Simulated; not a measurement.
# The perfect Mo wire of staggered 7-rings about a central row, part 2 of 4

Aim: is the Mo wire of staggered 7-rings about a central row a metal or a semiconductor?

DFT PBE, plane waves, PAW; relaxation of a wire's period (the session's first sound run).

So far: The starting structure; Relaxing the period.

**2. Relaxing the period (continued)**

Relaxation path:

| step | energy less that of the first step (eV) | largest force component (eV/Å) | pressure (GPa) | volume (Å³) |
| --- | --- | --- | --- | --- |
| 1 | 0.0000 | 1.7261 | -7.25 | 798.89 |
| 2 | -3.2628 | 0.3722 | 0.34 | 777.81 |
| 3 | -4.1534 | 0.1146 | 1.67 | 796.77 |
| 4 | -5.4241 | 0.0560 | 1.18 | 835.63 |
| 5 | -5.7321 | 0.2037 | -0.77 | 874.79 |
| 6 | -5.7332 | 0.2083 | -0.75 | 874.47 |
| 7 | -5.7569 | 0.0340 | -0.13 | 870.11 |
| 8 | -5.7575 | 0.0038 | -0.05 | 870.48 |
| 9* | -5.7655 | 0.0040 | -0.04 | 870.48 |

Relaxation steps marked * repeat the geometry before them on a plane-wave basis chosen anew for their cell, so energy and pressure can jump there.

The run keeps the 8 symmetry operations that it works with, so distortions that break them were not tested.

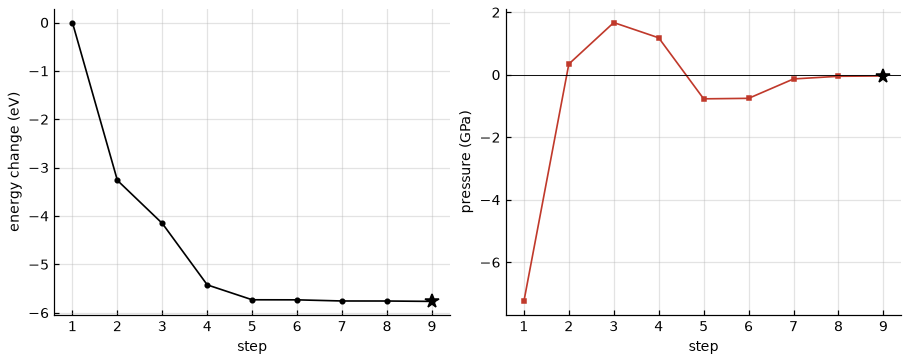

Energy and pressure along the relaxation. Stars mark steps on a basis chosen anew.

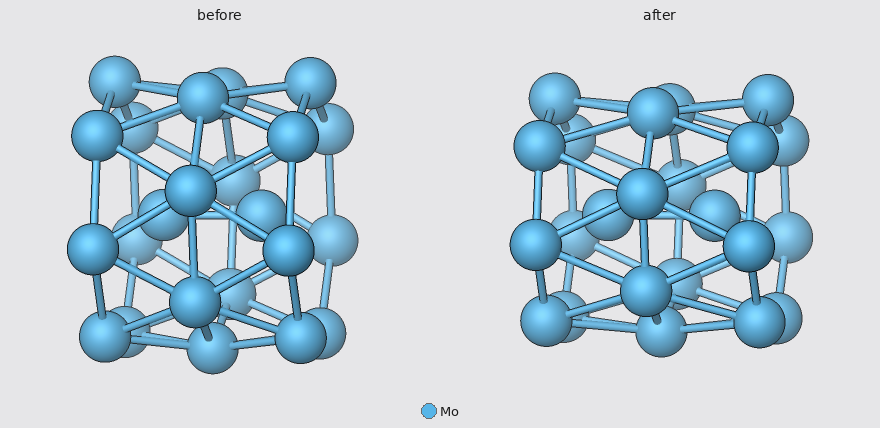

Before and after, at one scale.

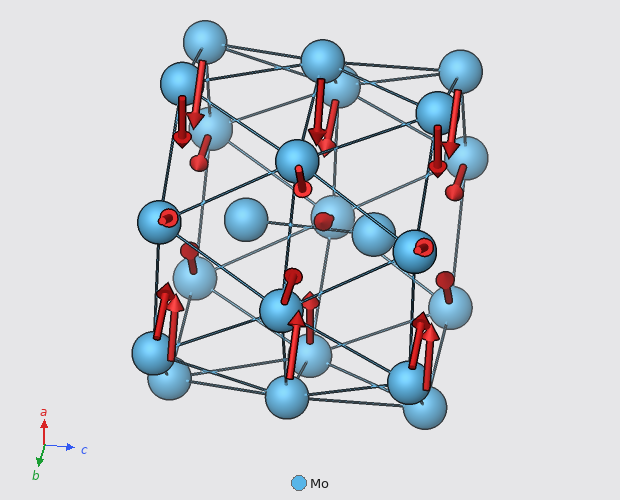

Displacements in the relaxation, exaggerated, measured against the changing cell; the longest in the cell stands for 0.41 Å. Some periodic images of atoms are drawn too.

| cell as run | before | after | change |
| --- | --- | --- | --- |
| c (Å) | 4.707 | 5.129 | +9.0 % |

The atoms that moved most (Å, along periodic axes as changes of fractional coordinates times the final cell, across vacuum about the mean position):

| atom | dx | dy | dz | length |
| --- | --- | --- | --- | --- |
| Mo5 | -0.256 | -0.322 | 0.000 | 0.412 |
| Mo10 | 0.256 | -0.322 | 0.000 | 0.412 |
| Mo6 | -0.256 | 0.322 | 0.000 | 0.412 |
| Mo11 | 0.256 | 0.322 | 0.000 | 0.412 |
| Mo15 | -0.369 | 0.176 | 0.000 | 0.409 |
| Mo14 | -0.369 | -0.176 | 0.000 | 0.409 |
| Mo2 | 0.369 | 0.176 | 0.000 | 0.409 |
| Mo1 | 0.369 | -0.176 | 0.000 | 0.409 |

The relaxed structure:

```cif
data_structure
_symmetry_space_group_name_H-M 'P 1'
_symmetry_Int_Tables_number 1
_cell_length_a 13.1070
_cell_length_b 12.9490
_cell_length_c 5.1289
_cell_angle_alpha 90.000
_cell_angle_beta 90.000
_cell_angle_gamma 90.000
_cell_volume 870.48
loop_
_atom_site_label
_atom_site_type_symbol
_atom_site_fract_x
_atom_site_fract_y
_atom_site_fract_z
_atom_site_occupancy
Mo1 Mo 0.31135 0.59206 0.00000 1
Mo2 Mo 0.31135 0.40794 0.00000 1
Mo3 Mo 0.45331 0.70708 0.00000 1
Mo4 Mo 0.45331 0.29292 0.00000 1
Mo5 Mo 0.63049 0.66551 0.00000 1
Mo6 Mo 0.63049 0.33449 0.00000 1
Mo7 Mo 0.71007 0.50000 0.00000 1
Mo8 Mo 0.50001 0.50000 0.25000 1
Mo9 Mo 0.28996 0.50000 0.50000 1
Mo10 Mo 0.36953 0.66551 0.50000 1
Mo11 Mo 0.36953 0.33449 0.50000 1
Mo12 Mo 0.54671 0.70708 0.50000 1
Mo13 Mo 0.54671 0.29292 0.50000 1
Mo14 Mo 0.68867 0.59206 0.50000 1
Mo15 Mo 0.68867 0.40794 0.50000 1
Mo16 Mo 0.50001 0.50000 0.75000 1
```

This step gave:

| Property | Result |
| --- | --- |
| energy at zero smearing | -79270.3859 eV |
| cell length along the wire | 5.129 Å |

The cell's length comes to 5.129 Å with no moment.

**3. Bands of the perfect wire**

This step: DFT PBE, plane waves, PAW; bands of a perfect wire.

At the relaxed period the bands are computed along the axis; those that cross an energy going forward count the channels that a perfect wire would open there.

Contents of input.yaml:

```yaml
crystal:
  lattice:
    - [13.107, 0.0, 0.0]
    - [0.0, 12.949, 0.0]
    - [0.0, 0.0, 5.1288536794]
  atoms:
    - { symbol: Mo, position: [0.311354314, 0.592059169, 0.0] }
    - { symbol: Mo, position: [0.311354314, 0.407940831, 0.0] }
    - { symbol: Mo, position: [0.453312125, 0.707076921, 0.0] }
    - { symbol: Mo, position: [0.453312125, 0.292923079, 0.0] }
    - { symbol: Mo, position: [0.630494062, 0.665514568, 0.0] }
    - { symbol: Mo, position: [0.630494062, 0.334485432, 0.0] }
    - { symbol: Mo, position: [0.710066453, 0.5, 0.0] }
    - { symbol: Mo, position: [0.500011916, 0.5, 0.25] }
    - { symbol: Mo, position: [0.289957379, 0.5, 0.5] }
    - { symbol: Mo, position: [0.369529771, 0.665514568, 0.5] }
    - { symbol: Mo, position: [0.369529771, 0.334485432, 0.5] }
    - { symbol: Mo, position: [0.546711707, 0.707076921, 0.5] }
    - { symbol: Mo, position: [0.546711707, 0.292923079, 0.5] }
    - { symbol: Mo, position: [0.688669519, 0.592059169, 0.5] }
    - { symbol: Mo, position: [0.688669519, 0.407940831, 0.5] }
    - { symbol: Mo, position: [0.500011916, 0.5, 0.75] }
kpoints:
  mp_grid: { grid: [1, 1, 16] }
  band_path: { path: ["Γ", Z], npoints: 50 }
scf:
  occupations: { method: fermi_dirac, width: 0.05 }
hamiltonian:
  xc: pbe
output:
  dos: { e_range: [-5, 4] }
  write_potential: true
  write_density: true
  volumetric_format: npy
  elf: true
```

On the command line:

```console
$ dft run input.yaml --threads 4 --pin off --max-ram 16384MiB --backend cpu --events-out ev --progress --plain --runs-dir out
```

Numbers of over 12 decimals in the logs are rounded to 6 here.

The log of the run:

```text
[...]
Crystal: 16 atoms, lattice volume = 870.482 Å³
Basis set: ecut = 420 eV, 17029 PW (Γ)
Bands: 135, of which v1, the nominal top of the filled ones, is band 112 counted from 1 (111 counted from 0)
Symmetry: 8 space group operations
[...]
k-points: 9 of 16
[...]
SCF iter   1: F=—  HF=-79270.505350 eV  |F-HF|=—  |Δ(HF+E_count)|=         —  Δρ=6.10e-3  dr2=2.80e-1  ethr=1.77e-3  ⟨swp⟩=9.3  Hψ=5714  notcnv=0
[...]
SCF iter   9: F=-79270.458201 eV  HF=-79270.458201 eV  |F-HF|=2.37e-9  |Δ(HF+E_count)|=   3.89e-8  Δρ=6.10e-7  dr2=3.18e-9  ethr=4.46e-11  ⟨swp⟩=7.4  Hψ=2814  notcnv=0
SCF 1 converged in 9 iterations: F = -79270.458201 eV  dr2 = 3.18e-9
[...]
NSCF: frozen V_eff on 51 k-points
WARN: The output density's exchange-correlation potential varies sharply where the density is thin. Do not read a vacuum level from v_tot or v_xc, or from such a field of the output density. On a cell that repeats whose density bears no net charge and no dipole along the vacuum's axis use v_es (v_loc + v_h of the components); under efield.dipole_correction with no amplitude use v_es + v_field, which holds any externa [...]
SCF converged after 9 iterations
Free energy (F): -79270.458201 eV
[...]
Internal energy: -79270.314877 eV  (E = F + TS)
E sigma→0 (E₀):  -79270.386539 eV
Entropy (-TS):   -0.143324 eV (-8.958 meV/atom)
Fermi energy:    3.443633 eV
[...]
--- Band table (eV; the first three rows and the last of 9) ---
  k-point 0: bands = [... 108 lower, 2.9871, 3.0115, 3.0292, 3.4816, 3.4833, 3.6388, 3.7311, 3.7387, ... 19 higher]
  k-point 1: bands = [... 108 lower, 3.0267, 3.0531, 3.0698, 3.4760, 3.4772, 3.5694, 3.7373, 3.7447, ... 19 higher]
  k-point 2: bands = [... 108 lower, 3.0958, 3.1563, 3.1720, 3.4102, 3.5045, 3.5062, 3.7789, 3.7856, ... 19 higher]
  k-point 8: bands = [... 108 lower, 3.0462, 3.0462, 3.0825, 3.0825, 3.2444, 3.2444, 4.0780, 4.0780, ... 19 higher]
```

Run time: 1.7 min. Hardware: 4 threads of Arm Neoverse V1, shared host; peak memory 4.3 GiB; 6.7 min of CPU time.

Reading the cycles: dr2 is the Hartree energy of the density residual (eV), the measure of convergence; HF is the Harris–Foulkes estimate of the energy, which meets the free energy F at convergence.

Numbers from this step:

- energy at zero smearing: -79270.3865 eV
- band gap: 0 eV

Electronic bands along the path, in eV, zero at the Fermi level; # counts the bands kept:

| point | #45 | #46 | #47 | #48 | #49 | #50 | #51 | #52 |
| --- | --- | --- | --- | --- | --- | --- | --- | --- |
| Γ | -0.46 | -0.43 | -0.41 | 0.04 | 0.04 | 0.20 | 0.29 | 0.30 |
| Z | -0.40 | -0.40 | -0.36 | -0.36 | -0.20 | -0.20 | 0.63 | 0.63 |

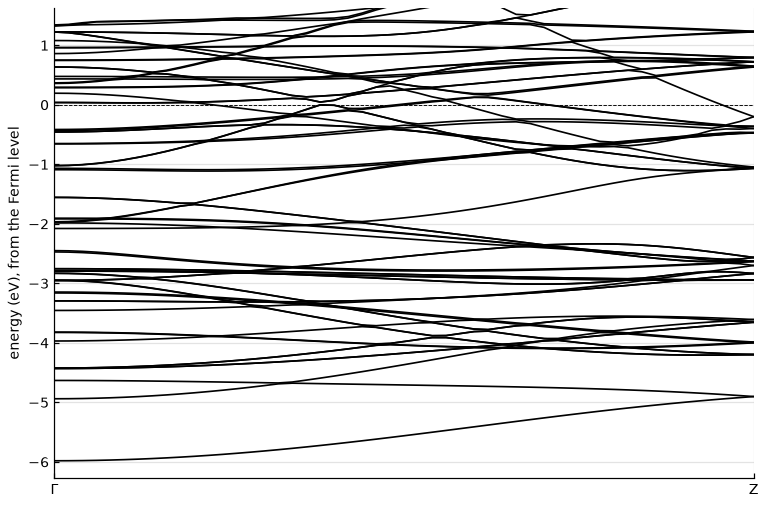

Electronic bands along the path.

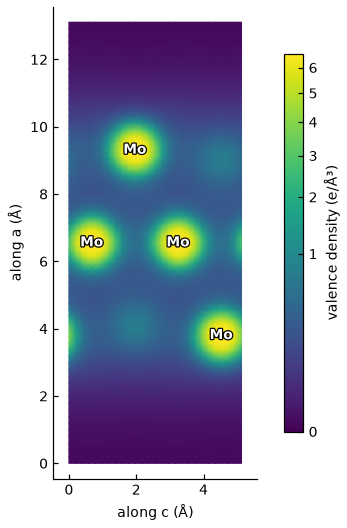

Valence density in the ca plane at fractional y = 0.500, with atoms of Mo within 0.2 Å of it. It is the smooth field of the valence electrons, not physical close to the nuclei. The map starts off the cell's origin, so that atoms lie inside it. The colour scale is stretched toward low values.

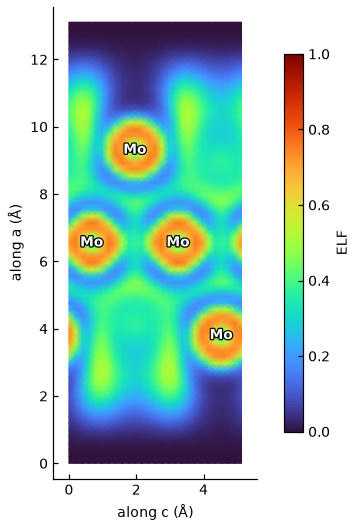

ELF in the ca plane at fractional y = 0.500, with atoms of Mo within 0.2 Å of it. It is the smooth field of the valence electrons, not physical close to the nuclei. The map starts off the cell's origin, so that atoms lie inside it.

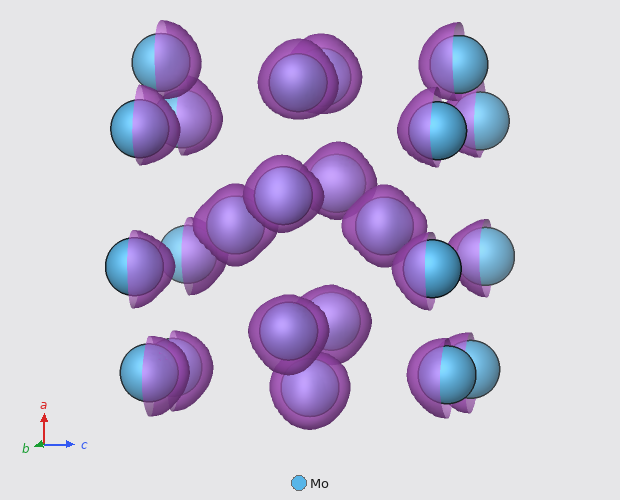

Surface of ELF = 0.69.

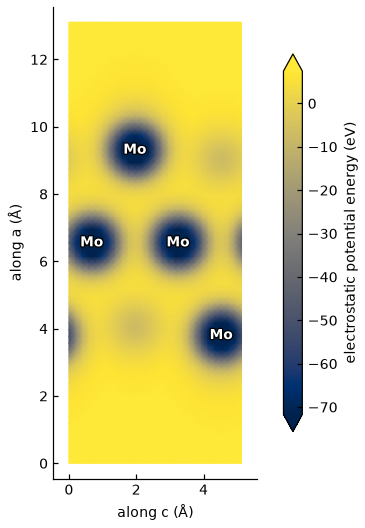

Electrostatic potential energy in the ca plane at fractional y = 0.500, with atoms of Mo within 0.2 Å of it. With pseudopotentials it is smooth inside the atoms' cores, unlike the true potential. The map starts off the cell's origin, so that atoms lie inside it.

Between Γ and Z the bands cross the Fermi level 9 times, so a perfect wire would conduct at least 9 G₀, with spin left out.

**4. Another level of theory, k-mesh 1×1×12**

This step: DFT LDA, plane waves, PAW; bands of a perfect wire at the PBE geometry.

The atoms stay at the PBE geometry and the functional changes. At fixed atoms LDA and the gradient-corrected functionals usually give like bands; this run checks that. Against the first PBE run of this kind, the mesh along the wire has 12 points against 16.

Changes to input.yaml since step 3:

```diff
@@ -23,3 +23,3 @@
 kpoints:
-  mp_grid: { grid: [1, 1, 16] }
+  mp_grid: { grid: [1, 1, 12] }
   band_path: { path: ["Γ", Z], npoints: 50 }
@@ -28,8 +28,2 @@
 hamiltonian:
-  xc: pbe
-output:
-  dos: { e_range: [-5, 4] }
-  write_potential: true
-  write_density: true
-  volumetric_format: npy
-  elf: true
+  xc: lda
```

The log of the run:

```text
[...]
Crystal: 16 atoms, lattice volume = 870.482 Å³
Basis set: ecut = 420 eV, 17029 PW (Γ)
Bands: 135, of which v1, the nominal top of the filled ones, is band 112 counted from 1 (111 counted from 0)
Symmetry: 8 space group operations
[...]
k-points: 7 of 12
[...]
SCF iter   1: F=—  HF=-77456.532292 eV  |F-HF|=—  |Δ(HF+E_count)|=         —  Δρ=6.98e-3  dr2=2.80e-1  ethr=1.77e-3  ⟨swp⟩=9.1  Hψ=4502  notcnv=0
[...]
SCF iter   8: F=-77456.460289 eV  HF=-77456.460289 eV  |F-HF|=3.83e-9  |Δ(HF+E_count)|=   8.17e-8  Δρ=1.29e-6  dr2=1.16e-8  ethr=4.46e-11  ⟨swp⟩=7.9  Hψ=2704  notcnv=0
SCF 1 converged in 8 iterations: F = -77456.460289 eV  dr2 = 1.16e-8
[...]
SCF converged after 8 iterations
Free energy (F): -77456.460289 eV
[...]
Internal energy: -77456.339010 eV  (E = F + TS)
E sigma→0 (E₀):  -77456.399650 eV
Entropy (-TS):   -0.121278 eV (-7.580 meV/atom)
Fermi energy:    3.155066 eV
[...]
--- Band table (eV; the first three rows and the last of 7) ---
  k-point 0: bands = [... 108 lower, 2.6951, 2.7343, 2.7512, 3.1981, 3.1998, 3.3479, 3.4518, 3.4592, ... 19 higher]
  k-point 1: bands = [... 108 lower, 2.7618, 2.8054, 2.8209, 3.1984, 3.1995, 3.2319, 3.4627, 3.4698, ... 19 higher]
  k-point 2: bands = [... 108 lower, 2.9798, 2.9828, 2.9845, 2.9947, 3.2700, 3.2719, 3.3485, 3.3491, ... 19 higher]
  k-point 6: bands = [... 108 lower, 2.7550, 2.7550, 2.7974, 2.7974, 2.9745, 2.9745, 3.7831, 3.7831, ... 19 higher]
```

It took 84 s on 4 threads; peak memory 3.9 GiB; 5.6 min of CPU time.

This step gave:

- energy at zero smearing: -77456.3996 eV

The electronic bands at the labelled points (eV, zero at the Fermi level; # counts the bands kept):

| point | #45 | #46 | #47 | #48 | #49 | #50 | #51 | #52 |
| --- | --- | --- | --- | --- | --- | --- | --- | --- |
| Γ | -0.46 | -0.42 | -0.40 | 0.04 | 0.04 | 0.19 | 0.30 | 0.30 |
| Z | -0.40 | -0.40 | -0.36 | -0.36 | -0.18 | -0.18 | 0.63 | 0.63 |

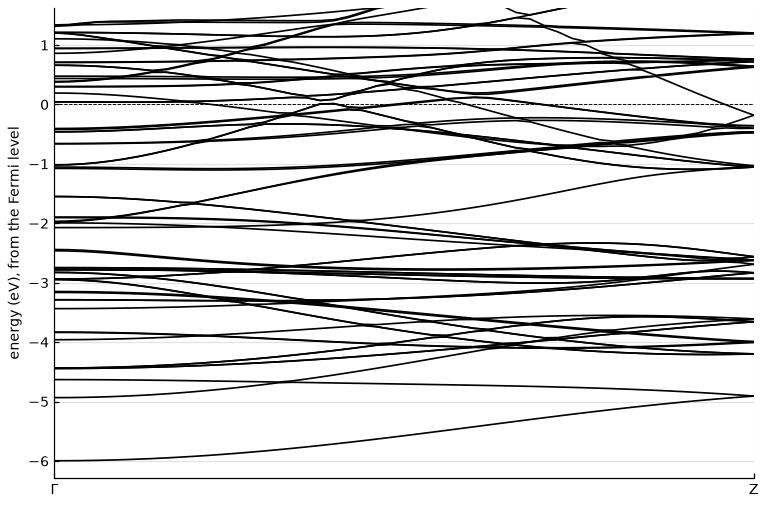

Electronic bands along the path.

Bands cross the Fermi level, as under PBE at the relaxed period.

**5. Another level of theory, k-mesh 1×1×12 (run 2)**

This step: DFT PBEsol, plane waves, PAW; bands of a perfect wire at the PBE geometry.

The atoms stay at the PBE geometry and the functional changes. At fixed atoms LDA and the gradient-corrected functionals usually give like bands; this run checks that. Against the first PBE run of this kind, the mesh along the wire has 12 points against 16.

Changes to input.yaml since step 4:

```diff
@@ -28,2 +28,2 @@
 hamiltonian:
-  xc: lda
+  xc: pbesol
```

The log of the run:

```text
[...]
Crystal: 16 atoms, lattice volume = 870.482 Å³
Basis set: ecut = 420 eV, 17029 PW (Γ)
Bands: 135, of which v1, the nominal top of the filled ones, is band 112 counted from 1 (111 counted from 0)
Symmetry: 8 space group operations
[...]
k-points: 7 of 12
[...]
--- Band table (eV; the first three rows and the last of 7) ---
  k-point 0: bands = [... 108 lower, 2.8871, 2.9136, 2.9310, 3.3854, 3.3871, 3.5523, 3.6380, 3.6452, ... 19 higher]
  k-point 1: bands = [... 108 lower, 2.9533, 2.9845, 3.0004, 3.3840, 3.3853, 3.4332, 3.6505, 3.6574, ... 19 higher]
  k-point 2: bands = [... 108 lower, 3.1551, 3.1583, 3.1611, 3.1924, 3.4546, 3.4565, 3.5134, 3.5140, ... 19 higher]
  k-point 6: bands = [... 108 lower, 2.9518, 2.9518, 2.9903, 2.9903, 3.1724, 3.1724, 3.9803, 3.9803, ... 19 higher]
[key lines of the parts left out:]
SCF converged after 8 iterations
Free energy (F): -78331.166455 eV
Fermi energy:    3.344043 eV
```

Run time: 84 s. Hardware: 4 threads; peak memory 4 GiB.

The electronic bands at the labelled points (eV, zero at the Fermi level; # counts the bands kept):

| point | #45 | #46 | #47 | #48 | #49 | #50 | #51 | #52 |
| --- | --- | --- | --- | --- | --- | --- | --- | --- |
| Γ | -0.46 | -0.43 | -0.41 | 0.04 | 0.04 | 0.21 | 0.29 | 0.30 |
| Z | -0.39 | -0.39 | -0.35 | -0.35 | -0.17 | -0.17 | 0.64 | 0.64 |

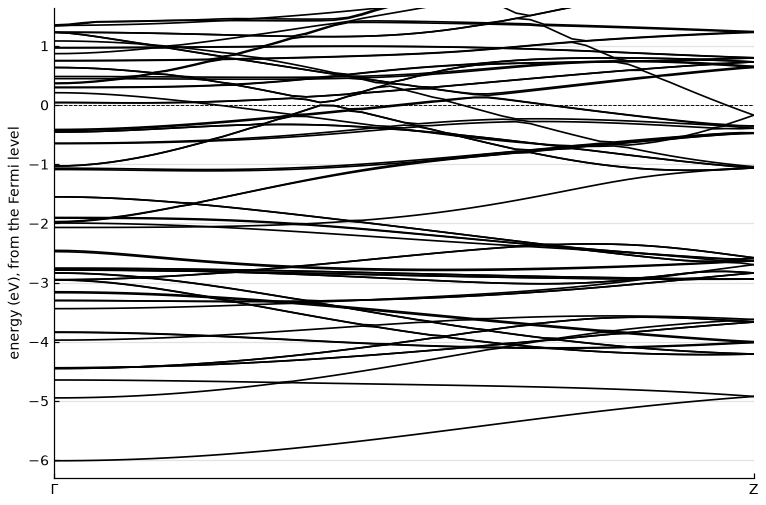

Electronic bands along the path.

Bands cross the Fermi level, as under PBE at the relaxed period.

**6. Another level of theory, cutoff 500 eV, k-mesh 1×1×12**

This step: DFT r2SCAN, plane waves, PAW; bands of a perfect wire at the PBE geometry.

The atoms stay at the PBE geometry and the functional changes. r2SCAN also reads the kinetic-energy density; it often gives larger moments and wider gaps than PBE, at a higher cost. Against the first PBE run of this kind, the cutoff is 500 eV against 420 and the mesh along the wire has 12 points against 16.

Changes to input.yaml since step 5:

```diff
@@ -28,2 +28,2 @@
 hamiltonian:
-  xc: pbesol
+  xc: r2scan
```

The log of the run:

```text
[...]
Crystal: 16 atoms, lattice volume = 870.482 Å³
Basis set: ecut = 500 eV, 22159 PW (Γ), exchange–correlation on 384×384×160 points (64 copies of the dense FFT grid, shifted against one another)
Bands: 135, of which v1, the nominal top of the filled ones, is band 112 counted from 1 (111 counted from 0)
Symmetry: 8 space group operations
[...]
k-points: 7 of 12
[...]
--- Band table (eV; the first three rows and the last of 7) ---
  k-point 0: bands = [... 108 lower, 2.9633, 2.9791, 2.9792, 3.5028, 3.5049, 3.6259, 3.6956, 3.7039, ... 19 higher]
  k-point 1: bands = [... 108 lower, 3.0328, 3.0393, 3.0416, 3.4840, 3.4844, 3.5132, 3.7202, 3.7280, ... 19 higher]
  k-point 2: bands = [... 108 lower, 3.1753, 3.1899, 3.2086, 3.2709, 3.5171, 3.5171, 3.5611, 3.5623, ... 19 higher]
  k-point 6: bands = [... 108 lower, 3.0449, 3.0449, 3.0717, 3.0717, 3.2141, 3.2141, 4.1305, 4.1305, ... 19 higher]
[key lines of the parts left out:]
SCF converged after 9 iterations
Free energy (F): -79453.891069 eV
Fermi energy:    3.429925 eV
```

Elapsed: 1.9 min, on 4 threads; peak memory 6.1 GiB.

Electronic bands along the path, in eV, zero at the Fermi level; # counts the bands kept:

| point | #45 | #46 | #47 | #48 | #49 | #50 | #51 | #52 |
| --- | --- | --- | --- | --- | --- | --- | --- | --- |
| Γ | -0.47 | -0.45 | -0.45 | 0.07 | 0.07 | 0.20 | 0.27 | 0.27 |
| Z | -0.39 | -0.39 | -0.36 | -0.36 | -0.22 | -0.22 | 0.70 | 0.70 |

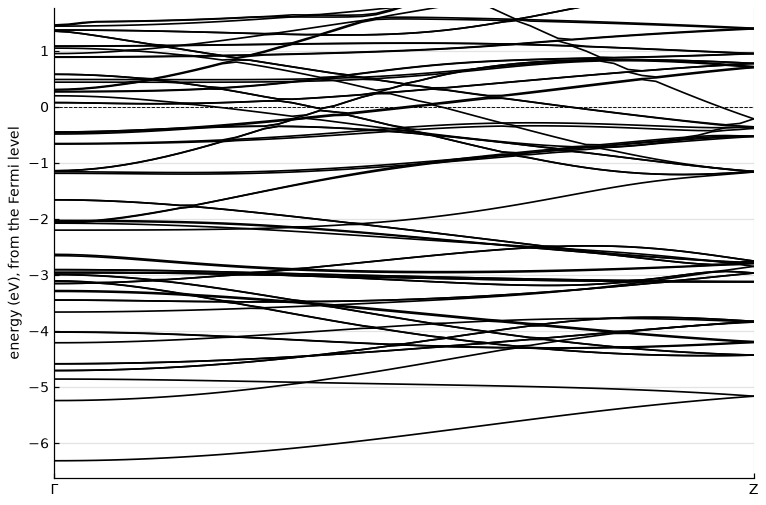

Electronic bands along the path.

Bands cross the Fermi level, as under PBE at the relaxed period.

(Continued in part 3 of 4.)

[Logs are printed without paths, hosts, clocks, repeated set-up lines and the standing remarks that a program may print on its own settings, such as how far it seeks lower states.]

[Hosts, paths, dates, database ids (printed as entryN), source tags and the programs' standing remarks are cut or masked in the printed files.]
